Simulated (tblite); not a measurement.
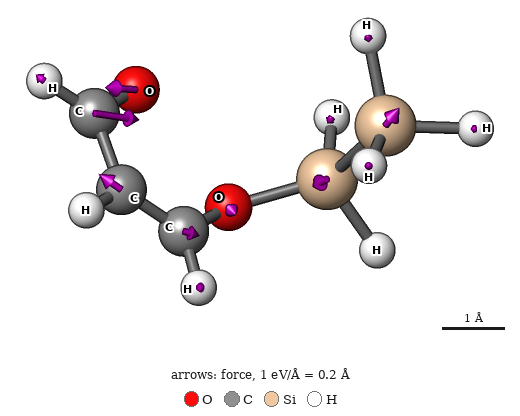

Starting geometry of C$_{3}$H$_{8}$O$_{2}$Si$_{2}$ with the computed forces as purple arrows. The picture is a ball-and-stick view, seen at a tilt.

These are results of GFN2-xTB geometry optimisation, gas phase (tblite 0.8.0), not measurements. 

**What follows when this structure is relaxed?**

It isn't relaxed: the largest force vector, on a C atom, is 4.66 eV/Å. The final displacements have little in common with the starting forces (cosine between the two patterns 0.15). Over 147 geometry steps the energy falls by 23.9 kcal/mol. An O atom moves most after the best rigid fit: 1.59 Å. Largest moves by element: O 1.59 Å, H 1.10 Å, C 0.78 Å, Si 0.38 Å. Among the contacts that change: O–Si 3.459 → 2.544 Å, Si–Si 2.197 → 2.299 Å, C–O 1.348 → 1.293 Å, C–C 1.470 → 1.427 Å. Bond angles that change, for instance: O–Si–H 109.7° → 92.3°, Si–Si–H 107.4° → 122.8°, O–C–C 115.8° → 126.0°. Groups turn about C–O by about 125°, O–Si by about 110°, Si–Si by about 40°.

Time and hardware: the GFN2-xTB geometry optimisation behind this (15 atoms in its input) needed 1.8 s of wall time on one thread of Arm Neoverse N1, with a peak memory of 0.18 GiB. The host was shared with other jobs, which can slow a run.
